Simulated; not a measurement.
**Run report: Cs3Hf (charge −6), single-point calculation**

Cs3Hf (Pm-3m, 4 atoms in the cell, total charge −6), computed with DFT, PBE, plane waves, PAW, no spin polarisation.

The structure was made by swapping elements on the sites of another compound; it need not be a known phase. Some settings of this run were made unusual or wrong on purpose. Figures and captions count atoms from 1; the log counts them from 0 in places.

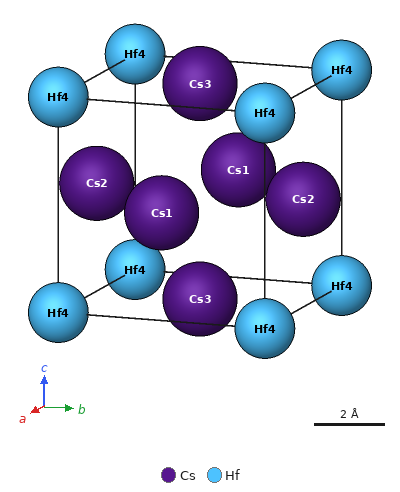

Figure 1. The structure as given in the input (spheres-only view of the cell of the calculation, seen slightly off an axis; atoms are numbered from 1 in the order of the input).

Input:
```yaml
crystal:
  lattice:
    - [6.3457120131, 0.0, 0.0]
    - [0.0, 6.3457120131, 0.0]
    - [0.0, 0.0, 6.3457120131]
  atoms:
    - { symbol: Cs, position: [0.0, 0.5, 0.5] }
    - { symbol: Cs, position: [0.5, 0.0, 0.5] }
    - { symbol: Cs, position: [0.5, 0.5, 0.0] }
    - { symbol: Hf, position: [0.0, 0.0, 0.0] }
basis:
  ecutwfc: 420
kpoints:
  mp_grid: { grid: [8, 8, 8] }
hamiltonian:
  xc: pbe
scf:
  occupations: { method: gaussian, width: 0.1 }
  max_iter: 75
output:
  forces: true
  eigenvalues: true
  stress: true
total_charge: -6
```

Launch command:
```bash
dft run input.yaml --threads 1 --pin off --max-ram 2560MiB --backend cpu --events-out ev --progress --plain --runs-dir out
```

What the program printed:
```
Engine: dft, aarch64-unknown-linux-gnu
Pseudopotentials: kind: paw
Pseudopotential: Cs, paw, valence charge 9, recommended cutoff 420 eV (normal), Cs.paw
Pseudopotential: Hf, paw, valence charge 26, recommended cutoff 420 eV (normal), Hf.paw
Functional definition: PBE
  parameter kappa = 0.804
  parameter beta = 0.06672455060314922
  exchange = pbe_x(kappa = kappa, mu = beta*pi^2/3)
  correlation = pbe_c(beta = beta)
Crystal: 4 atoms, lattice volume = 255.530 Å³
Basis set: ecut = 420 eV, 4945 PW (Γ), exchange–correlation on 90×90×90 points (8 copies of the dense FFT grid, shifted against one another)
Bands: 36, of which v1, the nominal top of the filled ones, is band 30 counted from 1 (29 counted from 0)
Symmetry: 48 space group operations
Space group: Pm-3m (ITA 221), of the structure as read, at distance tolerance 6.3e-5 Å
k-points: 35 of 512
Non-local potential: Cs, projectors of the file, l = 0: 3, l = 1: 2, l = 2: 2, l = 3: 2
Non-local potential: Hf, projectors of the file, l = 0: 3, l = 1: 2, l = 2: 2, l = 3: 3
PAW form: soft (Blöchl's): semilocal exchange-correlation on the pseudo side does not see the compensation charge
PAW one-centre angular grid: Cs, 194 points (default); XC on 64 Gauss nodes
PAW one-centre angular grid: Hf, 590 points (default); XC on 64 Gauss nodes
Initial density: superposition of atomic densities (neutral atoms scaled as one to the charged cell's electrons: chi_scale 0, normalization atom), corrected by the library's trained network
Initial wavefunctions: pseudopotential atomic-orbital guess
Functional: x = pbe(κ = 0.804, μ = 0.2195149727645171), c = pbe(β = 0.06672455060314922)
SCF iter   1: F=—  HF=-33226.650595 eV  |F-HF|=—  |Δ(HF+E_count)|=         —  Δρ=9.96e-1  dr2=3.86e3  ethr=1.77e-3  ⟨swp⟩=14.6  Hψ=9718  notcnv=0
preconditioner: auto → Kerker (q_TF=auto, 2.137 Å⁻¹)  [metal: Δε(μ)=0.037 eV  Ē_g=7.882 eV  σ=0.100 eV  W_gap=0.20  n_scr=32 (ndim 8)  ℏωp=16.6 eV  f_vac=0.000  D(μ)=4.97/eV (n_scr^D=26)]
SCF iter   2: F=—  HF=-33586.575661 eV  |F-HF|=—  |Δ(HF+E_count)|=    3.60e2  Δρ=5.91e-1  dr2=1.12e3  ethr=1.77e-3  ⟨swp⟩=20.1  Hψ=24183  notcnv=0  defer=84
SCF iter   3: F=—  HF=-32877.613754 eV  |F-HF|=—  |Δ(HF+E_count)|=    7.09e2  Δρ=2.63e-1  dr2=2.89e2  ethr=1.77e-3  ⟨swp⟩=11.7  Hψ=7955  notcnv=0  defer=86
SCF iter   4: F=—  HF=-32721.342833 eV  |F-HF|=—  |Δ(HF+E_count)|=    1.56e2  Δρ=9.22e-2  dr2=8.52e1  ethr=1.77e-3  ⟨swp⟩=17.9  Hψ=12961  notcnv=1  defer=110
SCF iter   5: F=—  HF=-33047.712598 eV  |F-HF|=—  |Δ(HF+E_count)|=    3.26e2  Δρ=8.37e-1  dr2=2.90e3  ethr=1.77e-3  ⟨swp⟩=18.3  Hψ=14536  notcnv=0  defer=74  recentre
SCF iter   6: F=—  HF=-32715.347366 eV  |F-HF|=—  |Δ(HF+E_count)|=    3.32e2  Δρ=1.42e-1  dr2=3.19e1  ethr=1.77e-3  ⟨swp⟩=16.6  Hψ=16168  notcnv=1  defer=50
SCF iter   7: F=—  HF=-32728.376313 eV  |F-HF|=—  |Δ(HF+E_count)|=    1.30e1  Δρ=1.90e-1  dr2=1.41e2  ethr=1.77e-3  ⟨swp⟩=10.0  Hψ=6532  notcnv=0  defer=41  recentre
SCF iter   8: F=—  HF=-32767.935267 eV  |F-HF|=—  |Δ(HF+E_count)|=    3.96e1  Δρ=2.50e-1  dr2=3.35e2  ethr=1.77e-3  ⟨swp⟩=6.6  Hψ=3974  notcnv=0  defer=46
SCF iter   9: F=—  HF=-32719.856860 eV  |F-HF|=—  |Δ(HF+E_count)|=    4.81e1  Δρ=1.48e-1  dr2=8.82e1  ethr=1.77e-3  ⟨swp⟩=6.8  Hψ=4471  notcnv=0  defer=51
SCF iter  10: F=—  HF=-32707.433168 eV  |F-HF|=—  |Δ(HF+E_count)|=    1.24e1  Δρ=9.40e-2  dr2=1.87e1  ethr=1.77e-3  ⟨swp⟩=7.5  Hψ=4820  notcnv=0  defer=42
SCF iter  11: F=—  HF=-32702.433160 eV  |F-HF|=—  |Δ(HF+E_count)|=    5.00e0  Δρ=7.10e-2  dr2=1.05e1  ethr=1.77e-3  ⟨swp⟩=5.0  Hψ=2986  notcnv=0  defer=18
SCF iter  12: F=—  HF=-32699.938565 eV  |F-HF|=—  |Δ(HF+E_count)|=    2.49e0  Δρ=5.52e-2  dr2=6.37e0  ethr=1.77e-3  ⟨swp⟩=3.5  Hψ=2701  notcnv=0  defer=18
SCF iter  13: F=—  HF=-32696.764187 eV  |F-HF|=—  |Δ(HF+E_count)|=    3.17e0  Δρ=1.92e-2  dr2=3.47e0  ethr=1.77e-3  ⟨swp⟩=8.1  Hψ=4425  notcnv=0  defer=22
SCF iter  14: F=—  HF=-32696.417284 eV  |F-HF|=—  |Δ(HF+E_count)|=   3.47e-1  Δρ=7.10e-3  dr2=6.52e-1  ethr=1.77e-3  ⟨swp⟩=4.7  Hψ=2221  notcnv=0  defer=16
SCF iter  15: F=—  HF=-32696.377053 eV  |F-HF|=—  |Δ(HF+E_count)|=   4.02e-2  Δρ=3.98e-3  dr2=1.86e-1  ethr=1.11e-3  ⟨swp⟩=1.9  Hψ=1342  notcnv=0  defer=15
SCF iter  16: F=—  HF=-32696.373762 eV  |F-HF|=—  |Δ(HF+E_count)|=   3.29e-3  Δρ=1.48e-3  dr2=8.54e-3  ethr=3.15e-4  ⟨swp⟩=3.1  Hψ=1624  notcnv=0  defer=15
SCF iter  17: F=—  HF=-32696.373219 eV  |F-HF|=—  |Δ(HF+E_count)|=   5.43e-4  Δρ=6.16e-4  dr2=2.16e-3  ethr=1.45e-5  ⟨swp⟩=2.9  Hψ=1627  notcnv=0  defer=15
SCF iter  18: F=—  HF=-32696.372978 eV  |F-HF|=—  |Δ(HF+E_count)|=   2.41e-4  Δρ=1.06e-4  dr2=7.65e-5  ethr=3.65e-6  ⟨swp⟩=2.7  Hψ=2344  notcnv=0  defer=15
SCF iter  19: F=—  HF=-32696.372970 eV  |F-HF|=—  |Δ(HF+E_count)|=   8.02e-6  Δρ=5.98e-5  dr2=5.13e-5  ethr=1.30e-7  ⟨swp⟩=4.9  Hψ=2709  notcnv=0  defer=17
SCF iter  20: F=—  HF=-32696.372967 eV  |F-HF|=—  |Δ(HF+E_count)|=   3.48e-6  Δρ=3.11e-5  dr2=1.41e-5  ethr=8.69e-8  ⟨swp⟩=1.4  Hψ=1273  notcnv=0  defer=17
SCF iter  21: F=-32696.372966 eV  HF=-32696.372966 eV  |F-HF|=8.35e-8  |Δ(HF+E_count)|=   6.86e-7  Δρ=3.41e-6  dr2=8.69e-8  ethr=1.69e-10  ⟨swp⟩=18.8  Hψ=9796  notcnv=0
SCF 1 converged in 21 iterations: F = -32696.372966 eV  dr2 = 8.69e-8
  greatest PAW one-centre occupation: 0.998 electrons in one spin orbital (limit 2), on the Hf atom at site 3 (counted from 0), in its partial waves of l = 3
```

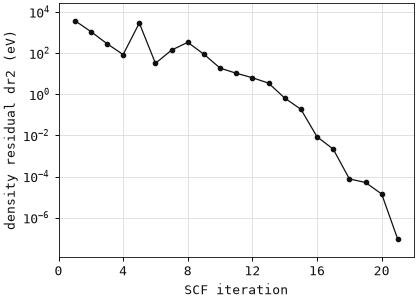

Figure 2. Convergence of the self-consistent field: density residual dr2 against the SCF iteration. The residual falls unevenly and jumps up by a factor of two or more 3 times on the way down.

```
SCF converged after 21 iterations
Free energy (F): -32696.372966 eV
Harris-Foulkes:  -32696.372966 eV  (|F-HF|=8.35e-8)
Internal energy: -32696.312447 eV  (E = F + TS)
E sigma→0 (E₀):  -32696.342706 eV
Entropy (-TS):   -0.060519 eV (-15.130 meV/atom)
Fermi energy:    5.393055 eV
--- Per-component energies (eV) ---
  E_band       = -534.090540
  E_kinetic    = 897.696294
  E_local      = -9545.864365  (includes V_loc(G=0)·N_el)
  E_nonlocal   = -1150.201953
  E_hartree    = 4300.288736
  E_xc         = -860.743437
  E_vxc        = -694.486909  (∫ρ·V_xc dr)
  E_paw        = -22129.902255  (= ΣΔE_a)
  E_vpaw       = 1358.156541  (= ΣTr[D̂ρ^β])
  E_aug_tail   = -0.000005  (compensation charges beyond the density's cutoff)
  E_ewald      = -4207.585460
  E_smearing   = -0.060519  (= −TS)
  E_closure    = -0.000000  (closes the sum)
  E_deformation_potential = -58.131506  (in the stress; not in F)
  Σ components = -32696.372966   (vs F -32696.372966, Δ=0.00e0)
--- Forces (eV/Å), atoms counted from 1 ---
  atom   1  Cs     0.00000000     0.00000000    -0.00000000
  atom   2  Cs     0.00000000    -0.00000000    -0.00000000
  atom   3  Cs     0.00000000     0.00000000     0.00000000
  atom   4  Hf    -0.00000000     0.00000000     0.00000000
  max |Σ_I F_I| component: 6.44e-30 eV/Å
--- Stress (GPa, compression-positive) ---
       -8.488334       0.000000       0.000000
        0.000000      -8.488334       0.000000
        0.000000       0.000000      -8.488334
  P = ⅓ Tr σ = -8.4883 GPa (-84.883 kbar)
--- Band table (eV; the first three rows and the last of 35) ---
  k-point 0: bands = ["-57.8145", "-26.3864", "-26.3864", "-26.3864", "-18.6288", "-18.5427", "-18.5427", "-7.6972", "-7.6972", "-7.6972", "-7.6880", "-7.6880", "-7.6880", "-7.6760", "-5.7783", "-5.7783", "-5.7783", "-5.3396", "-5.3396", "-5.3396", "-5.1953", "-5.1953", "-5.1953", "1.4846", "3.7357", "4.3187", "4.3187", "4.9300", "4.9300", "4.9300", "6.4154", "6.4154", "6.4154", "6.8014", "6.8014", "6.8014"]
  k-point 1: bands = ["-57.8145", "-26.3865", "-26.3864", "-26.3864", "-18.6259", "-18.5456", "-18.5427", "-7.6972", "-7.6972", "-7.6972", "-7.6880", "-7.6880", "-7.6880", "-7.6760", "-5.7667", "-5.7667", "-5.7617", "-5.3450", "-5.3450", "-5.3428", "-5.2241", "-5.2040", "-5.2040", "1.5701", "3.7959", "4.3213", "4.3933", "4.9683", "4.9724", "4.9724", "6.1584", "6.3113", "6.3113", "6.7080", "6.8805", "6.8805"]
  k-point 2: bands = ["-57.8145", "-26.3865", "-26.3864", "-26.3864", "-18.6178", "-18.5537", "-18.5426", "-7.6972", "-7.6972", "-7.6972", "-7.6880", "-7.6880", "-7.6880", "-7.6760", "-5.7354", "-5.7354", "-5.7126", "-5.3627", "-5.3627", "-5.3506", "-5.3022", "-5.2234", "-5.2234", "1.8086", "3.8518", "4.3668", "4.5919", "5.0763", "5.0949", "5.0949", "5.8053", "6.0808", "6.0808", "6.4748", "7.0658", "7.0658"]
  k-point 34: bands = ["-57.8145", "-26.3865", "-26.3865", "-26.3865", "-18.5708", "-18.5708", "-18.5708", "-7.6972", "-7.6972", "-7.6972", "-7.6880", "-7.6880", "-7.6880", "-7.6761", "-6.0529", "-5.6773", "-5.6773", "-5.6773", "-5.2669", "-5.2669", "-5.1454", "-5.1454", "-5.1454", "2.3750", "4.2949", "4.2949", "4.2949", "5.4964", "5.4964", "5.4964", "5.8966", "5.8966", "6.3757", "6.4317", "6.4317", "6.4317"]
```

What the run reported:

| quantity | value |
| --- | --- |
| outcome | converged |
| space group (tolerance 0.01 Å) | Pm-3m (221) |
| electrons treated | 59 |
| free energy | −32696.3730 eV |
| Fermi energy | 5.393 eV |
| gap on the k-point mesh | none (metallic) |
| pressure | −8.49 GPa |
| largest force (length of the vector) | under 0.001 eV/Å |
| hardware | 1 thread of Arm Neoverse V1, 24 GiB of memory available, shared host |
| wall time | 1.8 min |
| peak memory | 0.57 GiB |

What went wrong:

The input was spoiled on purpose: a charge that the system can't hold (`total_charge`). The cell cannot bind or give up so many electrons; the background charge dominates. The program still converged, but the numbers can't be taken as results for the intended system.
